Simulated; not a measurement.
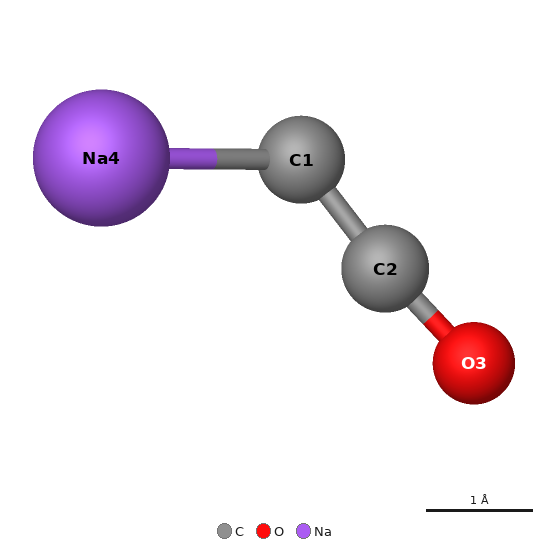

Atoms carry their numbers in the input. Charge −1, singlet. Computed geometry: PBE-D4/def2-SVPD optimisation. No frequency run is at hand to confirm it as a minimum.

What are the angles C2–C1–Na4, C1–C2–O3?

| angle | degrees |
| --- | --- |
| C2–C1–Na4 | 120.7 |
| C1–C2–O3 | 173.0 |

Cost: the calculation behind this (4 atoms in its input) took 16 s of wall time on 2 threads of Arm Neoverse V1. The host was shared, so the time is rough. The program was a development build.
